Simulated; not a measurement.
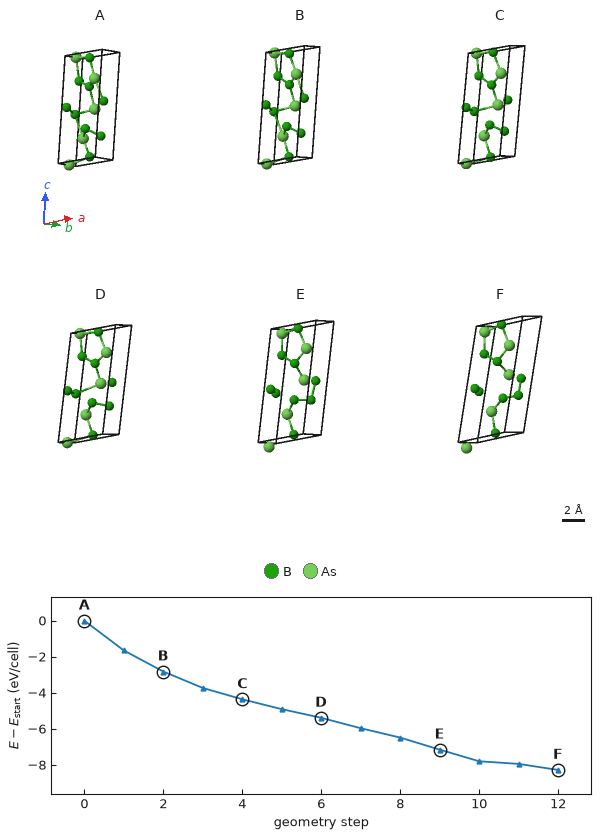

Frames of a relaxation of a crystal of B2As (a generated structure, set up in P1) (coarse preliminary run), marked on the history of the run. The picture is a ball-and-stick view of the cell of the calculation, seen from a free direction.

These are results of DFT PBE, scalar-relativistic, plane waves, PAW, not measurements.

Input file:
```yaml
crystal:
  lattice:
    - [2.7730357287, -2.5712842156, -0.0304278223]
    - [2.7568160937, 2.5540535255, -0.0207031206]
    - [2.0687749837, 0.012590727, 10.1571278727]
  atoms:
    - { symbol: B, position: [0.9874611758, 0.2625934002, 0.2033720109] }
    - { symbol: B, position: [0.3676556532, 0.7166957976, 0.7135036293] }
    - { symbol: B, position: [0.4727993358, 0.774062023, 0.0546417171] }
    - { symbol: B, position: [0.9973175199, 0.2726131905, 0.5279896217] }
    - { symbol: B, position: [0.5612756632, 0.2464104493, 0.2971631803] }
    - { symbol: B, position: [0.0350001793, 0.8108230115, 0.7850227449] }
    - { symbol: B, position: [0.0359764093, 0.6956771303, 0.4717053549] }
    - { symbol: B, position: [0.5767375062, 0.2058511032, 0.9537959506] }
    - { symbol: As, position: [1.0427720068, 0.5310423473, -0.0016914867] }
    - { symbol: As, position: [0.4300426076, 0.9731416427, 0.5053129043] }
    - { symbol: As, position: [0.2848889134, 0.7291611294, 0.2337983829] }
    - { symbol: As, position: [0.7080730294, 0.281928775, 0.7553859897] }
basis:
  ecutwfc: 420
kpoints:
  mp_grid: { grid: [6, 6, 2] }
hamiltonian:
  xc: pbe
scf:
  occupations: { method: gaussian, width: 0.2 }
  lower_state_search: "off"
output:
  forces: true
  stress: true
  eigenvalues: true
relax:
  adjacent_minimum: "off"
  f_tol: 0.025
  max_steps: 60
  cell: { stress_tol: 0.25 }
```

Command:
```bash
dft run input.yaml --threads 1 --pin off --max-ram 2560MiB --backend cpu --events-out ev --progress --plain --runs-dir out
```

**What happens along the run?**

The run was cut off at its time limit before the relaxation converged, so the last structure is only a point on the way. B1 moves most relative to the cell: 1.39 Å along [1 −1 1]. Largest moves by element: B 1.39 Å, As 0.80 Å. The drawn cell changes as follows: a 3.782 → 4.627 Å (+22.3 %), b 3.758 → 3.178 Å (−15.4 %), c 10.366 → 11.229 Å (+8.3 %), α 81.8° → 76.9°, β 82.1° → 72.8°, γ 85.6° → 72.2°; the volume changes by +3.0 %. Among the contacts that change: B1–As9 2.209 → 4.039 Å, B2–As10 3.741 → 1.996 Å, B1–B4 3.376 → 1.850 Å, B1–B7 3.273 → 1.769 Å. New bonds form: B1–B4 (3.38 → 1.85 Å), B2–As10 (3.74 → 2.00 Å). Bonds break: B1–As9 (2.21 → 4.04 Å), B4–As12 (2.46 → 3.42 Å), B7–As10 (1.98 → 3.26 Å). Among the angles between lasting bonds that change: B1–As11–B5 169.7° → 113.5°, B2–As12–B6 174.3° → 122.0°, B4–As10–B7 169.5° → 123.2°. The space group stays P1 (No. 1). The energy falls by 8.281 eV per cell of the calculation in 12 geometry steps. The largest force component goes from 4.5 to 0.52 eV/Å. Pressure: 4.56 GPa at the start and 0.41 GPa at the end. Cost: 9.7 min on 1 thread of Arm Neoverse V1, on a shared host, peak memory 0.51 GiB. From step 0 to 2: B atoms move most (0.23 Å), volume −1.4 %, energy −2.822 eV per cell of the calculation. From step 2 to 4: B7 moves most (0.32 Å), volume −0.2 %, energy −1.541 eV per cell of the calculation. From step 4 to 6: B atoms move most (0.36 Å), volume +3.1 %, energy −1.026 eV per cell of the calculation. From step 6 to 9: B1 moves most (0.46 Å), volume +1.1 %, energy −1.765 eV per cell of the calculation. From step 9 to 12: B5 moves most (0.59 Å), volume +0.5 %, energy −1.127 eV per cell of the calculation.

| step | E − E(0), meV/atom | largest force component, eV/Å | pressure, GPa | volume, Å³/atom |
| --- | --- | --- | --- | --- |
| 0 | 0.00 | 4.4765 | 4.56 | 12.017 |
| 1 | -137.83 | 2.0525 | 1.37 | 12.021 |
| 2 | -235.18 | 1.2987 | 0.53 | 11.844 |
| 3 | -311.05 | 1.8435 | 1.43 | 11.739 |
| 4 | -363.59 | 1.1866 | 1.00 | 11.815 |
| 5 | -408.96 | 1.0010 | 0.27 | 11.946 |
| 6 | -449.06 | 1.3954 | -1.85 | 12.181 |
| 7 | -497.23 | 1.4189 | 0.06 | 12.174 |
| 8 | -540.47 | 1.7765 | -0.29 | 12.328 |
| 9 | -596.11 | 1.4165 | -0.68 | 12.314 |
| 10 | -649.98 | 0.9965 | -0.50 | 12.335 |
| 11 | -662.10 | 1.9480 | 1.23 | 12.289 |
| 12 | -690.05 | 0.5180 | 0.41 | 12.375 |
